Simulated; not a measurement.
# Formation energy of H_i in BN

An H interstitial, placed behind an N atom, on its antibonding side (H_i) in BN (P6₃mc), in a supercell of 128 atoms. The total energies were computed with r²SCAN. Formation energies are given with chemical potentials of the pure elements. Each straight piece belongs to one charge state, whose charge is the slope; dots mark the transition levels.

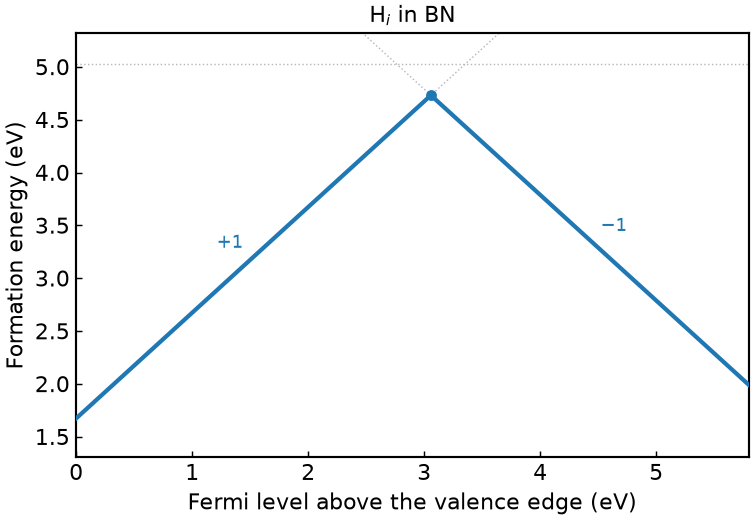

As the Fermi level rises through the gap, the lowest state goes +1 → −1. The transition level is ε(+1/−1) = 3.06 eV above the valence edge. 0 is never the lowest state: the defect goes from +1 straight to −1, which is called negative-U behaviour.

| charge state | formation energy at the valence edge (eV) | at the conduction edge (eV) |
| --- | --- | --- |
| +1 | 1.67 | 7.47 |
| 0 | 5.02 | 5.02 |
| −1 | 7.79 | 1.99 |

Charge states from +1 to −1 were run. Only this site was run; in some charge states another one may be lower. Charged states carry corrections for the periodic images and the potential's zero, of up to 0.34 eV. The gap is 5.80 eV in r²SCAN, as a rule still less than the measured one. H is taken from the pure element. If one of its compounds is more stable under these conditions, the defect costs more, by the same amount in every charge state.

Wall times in the study that this comes from, which may hold more runs than are used here, all on 8 threads of Arm Neoverse V2, shared host:

| run | level | formula | atoms | charge | k-mesh | cutoff | runs | wall time |
| --- | --- | --- | --- | --- | --- | --- | --- | --- |
| relaxation of atoms | r2SCAN | B64HN64 | 129 | -1 | 1×1×1 | 500 eV | 1 | 3.1 min |
| relaxation of atoms | r2SCAN, spin-polarised | B64HN64 | 129 | 0 | 1×1×1 | 500 eV | 1 | 4.4 min |
| relaxation of atoms | r2SCAN | B64HN64 | 129 | +1 | 1×1×1 | 500 eV | 1 | 2.4 min |
| relaxation of atoms | r2SCAN | BN | 32 | 0 | 2×2×1 | 500 eV | 1 | 6.3 s |
| SCF and bands | r2SCAN | BN | 4 | 0 | 12×12×7 | 500 eV | 2 | 2.5 to 2.7 s each |
| SCF, from a saved state | r2SCAN | B64HN64 | 129 | -1 | 2×2×2 | 500 eV | 1 | 1.8 min |
| SCF, from a saved state | r2SCAN, spin-polarised | B64HN64 | 129 | 0 | 2×2×2 | 500 eV | 2 | 4.7 to 5 min each |
| SCF and fields at the nuclei, from a saved state | r2SCAN, spin-polarised | B64HN64 | 129 | 0 | 2×2×2 | 500 eV | 1 | 4.9 min |
| SCF, from a saved state | r2SCAN | B64HN64 | 129 | +1 | 2×2×2 | 500 eV | 1 | 1.8 min |
| SCF | r2SCAN | BN | 32 | 0 | 4×4×2 | 500 eV | 1 | 6.7 s |
| place-levels (post-processing) | r2SCAN | B64HN64 | 129 | 0 | – | – | 1 | 0.42 s |

Each time is that of one step. Some steps read the files of earlier runs, which need not all be listed here.
